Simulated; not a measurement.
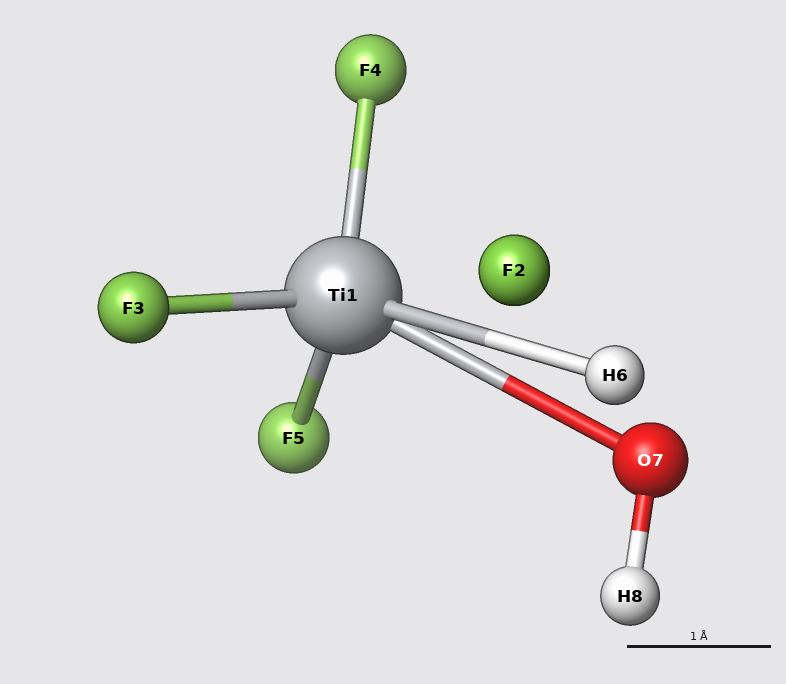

Source: calculation with the program.

Numbered structure. The species is neutral and a spin singlet. Geometry: start.

Estimate the angles F3–Ti1–F4, F3–Ti1–F5, F3–Ti1–H6, F3–Ti1–O7, F4–Ti1–F5, F4–Ti1–H6, F4–Ti1–O7, F5–Ti1–H6, F5–Ti1–O7, H6–Ti1–O7, Ti1–O7–H8.

```csv
angle,degrees
F3–Ti1–F4,109.1
F3–Ti1–F5,101.4
F3–Ti1–H6,111.4
F3–Ti1–O7,131.5
F4–Ti1–F5,106.0
F4–Ti1–H6,109.5
F4–Ti1–O7,112.4
F5–Ti1–H6,118.7
F5–Ti1–O7,90.3
H6–Ti1–O7,30.1
Ti1–O7–H8,110.3
```

Timing: the PBE0-D4/def2-SVP run behind this (8 atoms in its input) needed 36 s of wall time on 8 threads of Arm Neoverse V2. The host was shared with other jobs. The program was a development build.
